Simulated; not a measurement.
## The stack of 1T-ZrS2 under 1T-CoBrI, shifted by two thirds of the diagonal between two gates

Aim: screening and gap of the neutral stack of 1T-ZrS2 under 1T-CoBrI, shifted by two thirds of the diagonal between oppositely charged gates.

Method: plane-wave DFT, PBE-D3(BJ), built-in PAW.

### Step 1. The starting structure

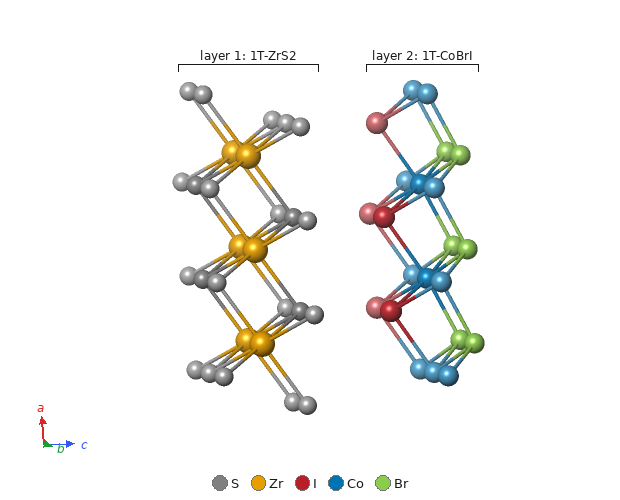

The starting structure, seen from the side, with the c axis across the page (sulfur grey, zirconium orange, iodine red, cobalt blue, bromine green). 2×1×1 cells are drawn. Some periodic images of atoms are drawn too.

The cell holds 6 atoms: 2 S, 1 Zr, 1 I, 1 Co and 1 Br. Its edges and angles: a = 3.680 Å, b = 3.680 Å, c = 48.963 Å, α = 90.0°, β = 90.0°, γ = 120.0°. Regions: layer 1: 1T-ZrS2, 3 atoms (2 S and 1 Zr); layer 2: 1T-CoBrI, 3 atoms (1 I, 1 Co and 1 Br). Vacuum lies along c.

### Step 2. Relaxation

The starting cell is a guess, so the in-plane lattice and the atoms are relaxed first, with the slab cut off from its images along the normal.

The input, input.yaml:

```yaml
crystal:
  lattice:
    - [3.6801005, 0.0, 0.0]
    - [-1.84005025, 3.1870605215, 0.0]
    - [0.0, 0.0, 48.9634432036]
  atoms:
    - { symbol: S, position: [0.6666666667, 0.3333333333, 0.4084680057] }
    - { symbol: Zr, position: [0.0, 0.0, 0.4406430727] }
    - { symbol: S, position: [0.3333333333, 0.6666666667, 0.4728181397] }
    - { symbol: I, position: [0.3333333333, 0.6666666667, 0.5371518506] }
    - { symbol: Co, position: [0.6666666667, 0.3333333333, 0.5680028319], spin: 3.0 }
    - { symbol: Br, position: [0.0, 0.0, 0.5915319943] }
  periodic: [true, true, false]
magnetization:
  spin_polarized: true
kpoints:
  mp_grid: { grid: [12, 12, 1] }
hamiltonian:
  xc: pbe
  dispersion: d3bj
scf:
  occupations: { method: fermi_dirac, width: 0.05 }
  convergence: { dr2_threshold: 1.0e-09 }
relax:
  f_tol: 0.004
  max_steps: 90
  cell: {}
output:
  write_potential: true
  write_density: true
  volumetric_format: npy
```

The run is started by

```
$ dft run input.yaml --threads 4 --pin off --max-ram 12288MiB --backend cpu --events-out ev --progress --plain --runs-dir out
```

Numbers of over 12 decimals in the logs are rounded to 6 here.

The log of the run:

```text
Warning: relax.cell: scf.convergence.dr2_threshold = 1e-9 eV is looser than the 1.66846407373e-10 eV advised for a relaxation that steers and ends on the stress (1e-10 eV for each atom of the cell: 6, times the square of relax.cell.stress_2d_tol = 0.05 N/m over 19.0 Å (the atoms' height at the walk's start and 5 Å past either face), 2.637e-2 GPa, over a crystal's default 0.05). What an SCF threshold leaves in a stress goes as its square root, and in the free energy as the threshold itself, and one threshold admits the most on a small cell: [figures from the program's tests cut] Set scf.convergence.dr2_threshold to 1.66846407373e-10 eV or tighter. [rest of the remark cut]
Engine: dft, aarch64-unknown-linux-gnu
Pseudopotentials: kind: paw
Pseudopotential: S, paw, valence charge 6, recommended cutoff 420 eV (normal), S.paw
Pseudopotential: Zr, paw, valence charge 12, recommended cutoff 420 eV (normal), Zr.paw
Pseudopotential: I, paw, valence charge 17, recommended cutoff 420 eV (normal), I.paw
Pseudopotential: Co, paw, valence charge 17, recommended cutoff 420 eV (normal), Co.paw
Pseudopotential: Br, paw, valence charge 7, recommended cutoff 420 eV (normal), Br.paw
Functional definition: PBE
  parameter kappa = 0.804
  parameter beta = 0.066725
  exchange = pbe_x(kappa = kappa, mu = beta*pi^2/3)
  correlation = pbe_c(beta = beta)
Crystal: 6 atoms, lattice volume = 574.278 Å³
Basis set: ecut = 420 eV, 11263 PW (Γ), exchange–correlation on 50×50×720 points (8 copies of the dense FFT grid, shifted against one another)
Bands: 41, of which v1, the nominal top of the filled ones, is band 33 counted from 1 (32 counted from 0)
Symmetry: 6 space group operations
Space group: P3m1 (ITA 156), of the structure as read, at distance tolerance 8.3e-5 Å
Magnetic group: BNS 156.49 (UNI 1279), of the structure as read, at distance tolerance 8.3e-5 Å
k-points: 19 of 144 (time reversal used)
Non-local potential: S, projectors of the file, l = 0: 2, l = 1: 2, l = 2: 2
Non-local potential: Zr, projectors of the file, l = 0: 3, l = 1: 2, l = 2: 2, l = 3: 2
Non-local potential: I, projectors of the file, l = 0: 2, l = 1: 2, l = 2: 2, l = 3: 2
Non-local potential: Co, projectors of the file, l = 0: 3, l = 1: 2, l = 2: 3, l = 3: 1
Non-local potential: Br, projectors of the file, l = 0: 2, l = 1: 2, l = 2: 2
PAW form: soft (Blöchl's): semilocal exchange-correlation on the pseudo side does not see the compensation charge
PAW one-centre angular grid: S, 110 points (default); XC on 64 Gauss nodes
PAW one-centre angular grid: Zr, 590 points (default); XC on 64 Gauss nodes
PAW one-centre angular grid: I, 590 points (default); XC on 64 Gauss nodes
PAW one-centre angular grid: Co, 590 points (default); XC on 64 Gauss nodes
PAW one-centre angular grid: Br, 110 points (default); XC on 64 Gauss nodes
Initial density: superposition of atomic densities (neutral atoms: chi_scale 0, normalization atom)
Starting moments: Σ|m| = 3 μB on 1 of 6 sites
Initial wavefunctions: pseudopotential atomic-orbital guess
Functional: x = pbe(κ = 0.804, μ = 0.219515), c = pbe(β = 0.066725)
SCF iter   1: F=—  HF=-21416.039934 eV  |F-HF|=—  |Δ(HF+E_count)|=         —  Δρ=1.05e-2 (↑9.52e-3 ↓1.05e-2)  dr2=1.08e1  dr2_m=9.62e-2  M=2.943 μB ∫|m|=3.020 μB  β_m=0.30  ethr=3.10e-3  ⟨swp⟩=20.0  Hψ=11939  notcnv=0  defer=9
Mixer restart at iter 1: flushing history
preconditioner: auto → LDOS  [metal: Δε(μ)=0.010 eV  Ē_g=8.347 eV  σ=0.050 eV  W_gap=0.05  n_scr=28 (ndim 8)  ℏωp=9.7 eV  f_vac=0.740  D(μ)=7.92/eV (n_scr^D=24)]
spin=Collinear: LDOS preconditioning applied to the charge; magnetization (m = ρ↑ − ρ↓) channel mixes plain (no charge-response kernel on spin).
SCF iter   2: F=—  HF=-21415.736687 eV  |F-HF|=—  |Δ(HF+E_count)|=   3.03e-1  Δρ=7.48e-3 (↑7.48e-3 ↓7.47e-3)  dr2=4.07e0  dr2_m=1.07e-1  M=2.885 μB ∫|m|=2.960 μB  β_m=0.50  ethr=3.10e-3  ⟨swp⟩=3.0  Hψ=2732  notcnv=0  defer=54
SCF iter   3: F=—  HF=-21416.039520 eV  |F-HF|=—  |Δ(HF+E_count)|=   3.03e-1  Δρ=7.08e-3 (↑7.08e-3 ↓4.99e-3)  dr2=1.62e-1  dr2_m=1.61e-1  M=2.666 μB ∫|m|=2.708 μB  β_m=0.75  ethr=3.10e-3  ⟨swp⟩=3.9  Hψ=3031  notcnv=0  defer=54
SCF iter   4: F=—  HF=-21416.764176 eV  |F-HF|=—  |Δ(HF+E_count)|=         —  Δρ=2.74e-2 (↑2.70e-2 ↓2.74e-2)  dr2=6.58e-1  dr2_m=3.79e0  M=0.896 μB ∫|m|=1.151 μB  β_m=1.00  ethr=2.49e-4  ⟨swp⟩=4.5  Hψ=3921  notcnv=0  defer=66  κ⁻¹=2.5e-3(r=2)
SCF iter   5: F=—  HF=-21416.503419 eV  |F-HF|=—  |Δ(HF+E_count)|=   2.61e-1  Δρ=1.97e-3 (↑1.97e-3 ↓1.77e-3)  dr2=3.09e-1  dr2_m=1.99e-3  M=0.994 μB ∫|m|=1.123 μB  β_m=0.75  ethr=7.69e-5  ⟨swp⟩=4.7  Hψ=4395  notcnv=0  defer=64
SCF iter   6: F=—  HF=-21416.484039 eV  |F-HF|=—  |Δ(HF+E_count)|=   1.94e-2  Δρ=3.13e-3 (↑3.13e-3 ↓2.41e-3)  dr2=2.44e-1  dr2_m=3.24e-2  M=0.960 μB ∫|m|=1.089 μB  β_m=0.55  ethr=7.69e-5  ⟨swp⟩=5.1  Hψ=4684  notcnv=0  defer=51
SCF iter   7: F=—  HF=-21416.467078 eV  |F-HF|=—  |Δ(HF+E_count)|=   1.70e-2  Δρ=1.11e-3 (↑1.11e-3 ↓7.99e-4)  dr2=1.70e-2  dr2_m=3.93e-3  M=0.979 μB ∫|m|=1.100 μB  β_m=0.60  ethr=7.69e-5  ⟨swp⟩=3.0  Hψ=2555  notcnv=0  defer=51
SCF iter   8: F=—  HF=-21416.465963 eV  |F-HF|=—  |Δ(HF+E_count)|=   1.12e-3  Δρ=3.49e-4 (↑2.69e-4 ↓3.49e-4)  dr2=3.36e-3  dr2_m=1.88e-4  M=0.984 μB ∫|m|=1.101 μB  β_m=0.55  ethr=2.62e-5  ⟨swp⟩=2.9  Hψ=2695  notcnv=0  defer=52
SCF iter   9: F=—  HF=-21416.465629 eV  |F-HF|=—  |Δ(HF+E_count)|=   3.33e-4  Δρ=2.83e-4 (↑2.83e-4 ↓2.08e-4)  dr2=3.02e-4  dr2_m=2.94e-4  M=0.979 μB ∫|m|=1.097 μB  β_m=0.54  ethr=5.17e-6  ⟨swp⟩=3.0  Hψ=2582  notcnv=0  defer=52
SCF iter  10: F=—  HF=-21416.465707 eV  |F-HF|=—  |Δ(HF+E_count)|=   7.78e-5  Δρ=9.51e-5 (↑9.09e-5 ↓9.51e-5)  dr2=1.15e-5  dr2_m=4.36e-5  M=0.979 μB ∫|m|=1.095 μB  β_m=0.73  ethr=4.65e-7  ⟨swp⟩=3.5  Hψ=3144  notcnv=0  defer=52
SCF iter  11: F=—  HF=-21416.465725 eV  |F-HF|=—  |Δ(HF+E_count)|=   1.79e-5  Δρ=2.71e-5 (↑2.71e-5 ↓1.27e-5)  dr2=1.36e-5  dr2_m=1.29e-6  M=0.979 μB ∫|m|=1.094 μB  β_m=0.73  ethr=1.77e-8  ⟨swp⟩=3.0  Hψ=3440  notcnv=0  defer=52
SCF iter  12: F=—  HF=-21416.465724 eV  |F-HF|=—  |Δ(HF+E_count)|=   7.03e-7  Δρ=6.91e-6 (↑6.91e-6 ↓5.15e-6)  dr2=5.07e-7  dr2_m=9.25e-8  M=0.979 μB ∫|m|=1.094 μB  β_m=0.73  ethr=1.77e-8  ⟨swp⟩=2.6  Hψ=2439  notcnv=0  defer=52
SCF iter  13: F=—  HF=-21416.465725 eV  |F-HF|=—  |Δ(HF+E_count)|=   9.21e-8  Δρ=2.90e-6 (↑2.90e-6 ↓2.14e-6)  dr2=1.52e-7  dr2_m=1.13e-8  M=0.979 μB ∫|m|=1.094 μB  β_m=0.68  ethr=7.79e-10  ⟨swp⟩=3.3  Hψ=3482  notcnv=0  defer=52
[...]
relax step   5: F+E_penalty+E_count = -21416.82202422 eV  Δ(F+E_penalty+E_count) = -2.450e-3 eV  max|allowed force component| = 2.255e-2 eV/Å  Δτ_max = 0.0198 Å  P = +0.144 N/m  Ω = 568.338 Å³  energy of the carried Pulay correction = +2.486e-4 eV  fix = [c, alpha, beta]  reactions: c +0.000 N/m  (11 SCF iters, accepted)
[...]
relax step   6: F+E_penalty+E_count = -21416.82212172 eV  Δ(F+E_penalty+E_count) = -9.750e-5 eV  max|allowed force component| = 9.440e-3 eV/Å  Δτ_max = 0.0063 Å  P = -0.086 N/m  Ω = 569.896 Å³  energy of the carried Pulay correction = +1.831e-4 eV  fix = [c, alpha, beta]  reactions: c -0.000 N/m  (11 SCF iters, accepted)
[...]
relax step   7: F+E_penalty+E_count = -21416.82217503 eV  Δ(F+E_penalty+E_count) = -5.332e-5 eV  max|allowed force component| = 1.470e-3 eV/Å  Δτ_max = 0.0029 Å  P = -0.001 N/m  Ω = 569.417 Å³  energy of the carried Pulay correction = +2.032e-4 eV  fix = [c, alpha, beta]  reactions: c -0.000 N/m  (9 SCF iters, accepted)
Initial wavefunctions: pseudopotential atomic-orbital guess (no wavefunctions were taken with the density)
iter 1 solved again at ethr=7.26e-7 eV; its pass at ethr=3.10e-3 eV (dr2=4.72e-4 eV) is discarded
SCF iter   1: F=—  HF=-21416.821904 eV  |F-HF|=—  |Δ(HF+E_count)|=         —  Δρ=5.86e-6 (↑5.86e-6 ↓5.61e-6)  dr2=1.65e-7  dr2_m=2.33e-9  M=0.985 μB ∫|m|=1.091 μB  β_m=0.65  ethr=7.26e-7  ⟨swp⟩=5.2  Hψ=18052  notcnv=0
eigensolver tolerance schedule: the retry pair's looser diagonalisation over-reported the residual by 2864.93 of it (diagonalisation noise at 2.04 of the residual, at the tolerance the schedule requests for it); recorded, not acted on — ethr = c·dr2/N_el stays at c = 1.0e-1
preconditioner: auto → LDOS  [metal: Δε(μ)=0.041 eV  Ē_g=8.025 eV  σ=0.050 eV  W_gap=0.20  n_scr=26 (ndim 8)  ℏωp=9.7 eV  f_vac=0.735  D(μ)=3.03/eV (n_scr^D=14)]
spin=Collinear: LDOS preconditioning applied to the charge; magnetization (m = ρ↑ − ρ↓) channel mixes plain (no charge-response kernel on spin).
SCF iter   2: F=—  HF=-21416.821965 eV  |F-HF|=—  |Δ(HF+E_count)|=   6.10e-5  Δρ=2.09e-6 (↑1.69e-6 ↓2.09e-6)  dr2=9.24e-8  dr2_m=4.69e-10  M=0.985 μB ∫|m|=1.091 μB  β_m=0.47  ethr=2.53e-10  ⟨swp⟩=6.0  Hψ=5916  notcnv=0
SCF iter   3: F=—  HF=-21416.821965 eV  |F-HF|=—  |Δ(HF+E_count)|=   1.77e-8  Δρ=1.51e-6 (↑1.13e-6 ↓1.51e-6)  dr2=1.92e-8  dr2_m=2.85e-10  M=0.985 μB ∫|m|=1.091 μB  β_m=0.59  ethr=1.42e-10  ⟨swp⟩=2.6  Hψ=2263  notcnv=0
SCF iter   4: F=—  HF=-21416.821965 eV  |F-HF|=—  |Δ(HF+E_count)|=   6.74e-8  Δρ=2.92e-7 (↑2.35e-7 ↓2.92e-7)  dr2=9.21e-10  dr2_m=2.13e-10  M=0.985 μB ∫|m|=1.091 μB  β_m=0.59  ethr=2.95e-11  ⟨swp⟩=3.4  Hψ=3182  notcnv=0
SCF iter   5: F=—  HF=-21416.821965 eV  |F-HF|=—  |Δ(HF+E_count)|=   5.66e-8  Δρ=1.19e-7 (↑1.19e-7 ↓1.02e-7)  dr2=1.71e-10  dr2_m=4.33e-11  M=0.985 μB ∫|m|=1.091 μB  β_m=0.75  ethr=1.42e-12  ⟨swp⟩=3.1  Hψ=3361  notcnv=0
SCF iter   6: F=-21416.821965 eV  HF=-21416.821965 eV  |F-HF|=2.58e-10  |Δ(HF+E_count)|=   1.71e-8  Δρ=9.59e-8 (↑9.02e-8 ↓9.59e-8)  dr2=6.57e-10  dr2_m=8.64e-13  M=0.985 μB ∫|m|=1.091 μB  ethr=1.00e-12  ⟨swp⟩=14.9  Hψ=12294  notcnv=0
SCF 8 converged in 6 iterations: F = -21416.821965 eV  dr2 = 6.57e-10
relax step   8: F+E_penalty+E_count = -21416.82196537 eV  Δ(F+E_penalty+E_count) = +2.097e-4 eV  max|allowed force component| = 1.477e-3 eV/Å  Δτ_max = 0.0000 Å  P = +0.000 N/m  Ω = 569.417 Å³  fix = [c, alpha, beta]  reactions: c +0.000 N/m  stress off target by 4.73e-4 N/m on what of the cell is left free  SCF on the basis re-selected at this cell (its energy is not comparable with the rows above)  (6 SCF iters)
basis re-selected at this cell: Δ(F+E_penalty+E_count) = +2.097e-4 eV, ΔP = +0.001 N/m vs the last step (what re-selecting the basis moved, of the pressure what is left beyond the Pulay correction that the steps carried, after the strain that the cell walked since its last selection, with what the two solves' SCF thresholds leave and, on support functions, any second-order correction that the steps lacked; it is no m [...]
WARN: The output density's exchange-correlation potential varies sharply where the density is thin. Do not read a vacuum level from v_tot or v_xc, or from such a field of the output density. On a cell that repeats whose density bears no net charge and no dipole along the vacuum's axis use v_es (v_loc + v_h of the components); under efield.dipole_correction with no amplitude use v_es + v_field, which holds any externa [...]
SCF converged after 6 iterations
Magnetization: 0.9850 μB (32.9925 up, 32.0075 down)
Absolute magnetization: 1.0910 μB (∫|ρ↑−ρ↓|, with the PAW one-centre terms)
Spin contamination: 0.0536 ħ² per cell (⟨S²⟩ above its minimum at these occupations)
Per-site moments (μB) at R_I (Å): [(0.00168552, 1.057592), (0.011621, 1.057592), (-0.00150073, 1.059908), (-0.010939, 1.066566), (0.897553, 1.035822), (0.027024, 1.035822)]
Free energy (F): -21416.821965 eV
Harris-Foulkes:  -21416.821965 eV  (|F-HF|=2.58e-10)
Internal energy: -21416.797280 eV  (E = F + TS)
E sigma→0 (E₀):  -21416.809623 eV
Entropy (-TS):   -0.024685 eV (-4.114 meV/atom)
Fermi energy:    -5.239212 eV
--- Per-component energies (eV) ---
  E_band       = -1804.695701
  E_kinetic    = 1320.707562
  E_local      = -291015.677253  (includes V_loc(G=0)·N_el)
  E_nonlocal   = 578.027993
  E_hartree    = 144563.802790
  E_xc         = -906.290132
  E_vxc        = -801.590961  (∫ρ·V_xc dr)
  E_paw        = -12736.861643  (= ΣΔE_a)
  E_vpaw       = -1013.765526  (= ΣTr[D̂ρ^β])
  E_aug_tail   = 0.000116  (compensation charges beyond the density's cutoff)
  E_ewald      = 136781.170481
  E_disp       = -1.677194  (pairwise vdW)
  E_smearing   = -0.024685  (= −TS)
  E_closure    = -0.000000  (closes the sum)
  Σ components = -21416.821965   (vs F -21416.821965, Δ=0.00e0)
--- Forces (eV/Å), atoms counted from 1 ---
  atom   1  S      0.00000000     0.00000000     0.00015674
  atom   2  Zr     0.00000000     0.00000000    -0.00147679
  atom   3  S     -0.00000000    -0.00000000     0.00141530
  atom   4  I      0.00000000     0.00000000    -0.00034771
  atom   5  Co    -0.00000000     0.00000000    -0.00032309
  atom   6  Br     0.00000000     0.00000000     0.00057942
  max |Σ_I F_I| component: 3.87e-6 eV/Å
--- 2D stress c σ (N/m, compression-positive) ---
        0.000473       0.000000      -0.000000
        0.000000       0.000473       0.000000
       -0.000000       0.000000       0.000000
  P = ½ c Tr σ = 0.0005 N/m
--- Band table (eV; the first three rows and the last of 38) ---
  k-point 0 ↑: bands = [... 29 lower, -6.3377, -6.3377, -6.3347, -4.6238, -4.6238, -4.6033, -4.6033, -3.7065, ... 4 higher]
  k-point 1 ↑: bands = [... 29 lower, -6.5402, -6.4168, -6.1782, -4.9263, -4.6871, -4.5525, -4.3752, -3.6035, ... 4 higher]
  k-point 2 ↑: bands = [... 29 lower, -6.6245, -6.2179, -6.0630, -5.4426, -4.8493, -4.6141, -3.8958, -3.3430, ... 4 higher]
  k-point 18 ↓: bands = [... 29 lower, -6.0249, -5.7426, -5.6590, -4.5123, -4.1143, -3.8750, -3.1318, -3.1256, ... 4 higher]
  the weakly bound empty levels are not read free of the cell's end (no_gap_told)
--- Relaxed structure (7 steps of the walk, 7 accepted, 1 SCFs on fresh bases) ---
  F+E_penalty+E_count = -21416.82196537 eV   max|allowed force component| = 1.477e-3 eV/Å   (the final SCF, on the basis selected at the relaxed cell)
  cell:  # Å, volume = 569.4165 Å³
    - [3.664492, 0.0, 0]
    - [-1.832246, 3.173543, 0]
    - [0, 0, 48.9634432036]
  atoms:
    - { symbol: S, position: [0.666667, 0.333333, 0.406734] }
    - { symbol: Zr, position: [0, 0, 0.436310] }
    - { symbol: S, position: [0.333333, 0.666667, 0.466090] }
    - { symbol: I, position: [0.333333, 0.666667, 0.540382] }
    - { symbol: Co, position: [0.666667, 0.333333, 0.570738] }
    - { symbol: Br, position: [0, 0, 0.598362] }
```

The job ended after 5 min (4 threads of Arm Neoverse V1, shared host; peak memory 1.5 GiB).

Step by step:

| step | energy less that of the first step (eV) | largest force component (eV/Å) | volume (Å³) |
| --- | --- | --- | --- |
| 1 | 0.0000 | 1.6427 | 574.28 |
| 2 | -0.2820 | 0.5492 | 571.53 |
| 3 | -0.3454 | 0.2997 | 569.76 |
| 4 | -0.3538 | 0.1487 | 567.78 |
| 5 | -0.3563 | 0.0226 | 568.34 |
| 6 | -0.3564 | 0.0094 | 569.90 |
| 7 | -0.3565 | 0.0015 | 569.42 |
| 8* | -0.3562 | 0.0015 | 569.42 |

Relaxation steps marked * repeat the geometry before them on a plane-wave basis chosen anew for their cell, so energy and pressure can jump there.

The run keeps the 6 symmetry operations that it works with, so distortions that break them were not tested.

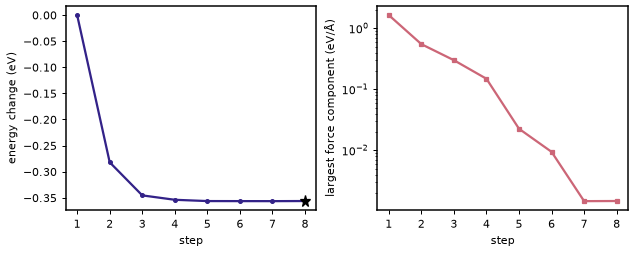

Energy and largest force along the relaxation. Stars mark steps on a basis chosen anew.

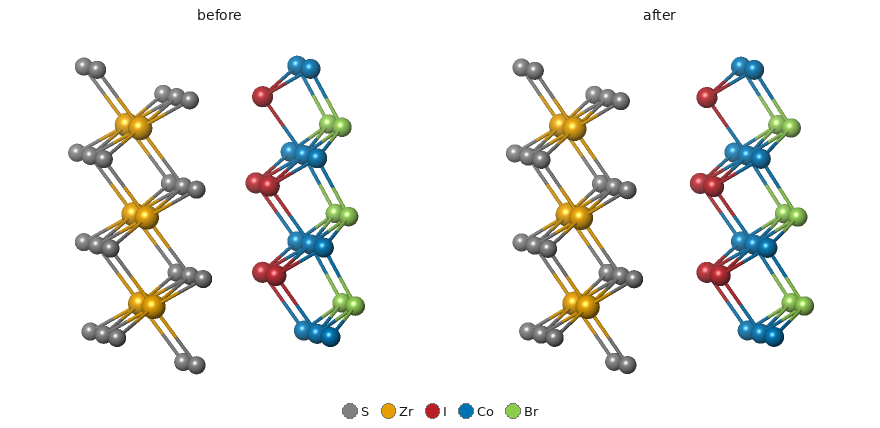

The structure before and after the relaxation, drawn at the same scale.

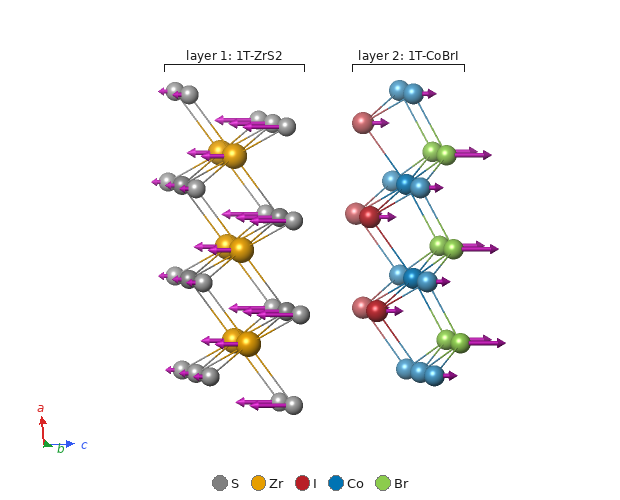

Displacements in the relaxation, exaggerated, measured against the changing cell; the longest in the cell stands for 0.33 Å. 2×1×1 cells are drawn. Some periodic images of atoms are drawn too.

| cell as run | before | after | change |
| --- | --- | --- | --- |
| a (Å) | 3.680 | 3.664 | -0.4 % |
| b (Å) | 3.680 | 3.664 | -0.4 % |

The atoms that moved most (Å, along periodic axes as changes of fractional coordinates times the final cell, across vacuum about the mean position):

| atom | dx | dy | dz | length |
| --- | --- | --- | --- | --- |
| Br6 | 0.000 | 0.000 | 0.334 | 0.334 |
| S3 | 0.000 | 0.000 | -0.329 | 0.329 |
| Zr2 | 0.000 | 0.000 | -0.212 | 0.212 |
| I4 | 0.000 | 0.000 | 0.158 | 0.158 |
| Co5 | 0.000 | 0.000 | 0.134 | 0.134 |
| S1 | 0.000 | 0.000 | -0.085 | 0.085 |

Final coordinates:

```cif
data_structure
_symmetry_space_group_name_H-M 'P 1'
_symmetry_Int_Tables_number 1
_cell_length_a 3.6645
_cell_length_b 3.6645
_cell_length_c 48.9634
_cell_angle_alpha 90.000
_cell_angle_beta 90.000
_cell_angle_gamma 120.000
_cell_volume 569.42
loop_
_atom_site_label
_atom_site_type_symbol
_atom_site_fract_x
_atom_site_fract_y
_atom_site_fract_z
_atom_site_occupancy
S1 S 0.66667 0.33333 0.40673 1
Zr2 Zr 0.00000 0.00000 0.43631 1
S3 S 0.33333 0.66667 0.46609 1
I4 I 0.33333 0.66667 0.54038 1
Co5 Co 0.66667 0.33333 0.57074 1
Br6 Br 0.00000 0.00000 0.59836 1
```

This step gave:

| Property | Result |
| --- | --- |
| energy at zero smearing | -21416.8096 eV |
| total moment | 0.9850 μB |
| site moments | 0.001686, 0.01162, -0.001501, -0.01094, 0.8976, 0.02702 μB |

Site moment by atom:

| atom | site moment (μB) |
| --- | --- |
| S1 | 0.002 |
| Zr2 | 0.012 |
| S3 | -0.002 |
| I4 | -0.011 |
| Co5 | 0.898 |
| Br6 | 0.027 |

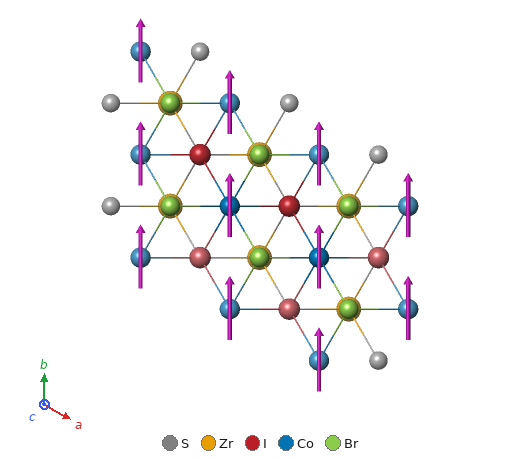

Site moment as arrows, the longest 0.898 μB. Up and down stand for the sign. Arrows give size and sign along the axis of quantisation, drawn up and down the page. 2×1×1 cells are drawn. Some periodic images of atoms are drawn too.

The lattice constant a goes from 3.680 to 3.664 Å.

[end of part 1 of 3]

[Logs are printed without paths, hosts, clocks, repeated set-up lines and the standing remarks that a program may print on its own settings, such as how far it seeks lower states.]

[Hosts, paths, dates, database ids (printed as entryN), source tags and the programs' standing remarks are cut or masked in the printed files.]

[Maps of the electrostatic potential energy from the program leave out the sawtooth potential of an applied field or a dipole correction, so their vacuum need not be flat; planar profiles and work functions include it.]
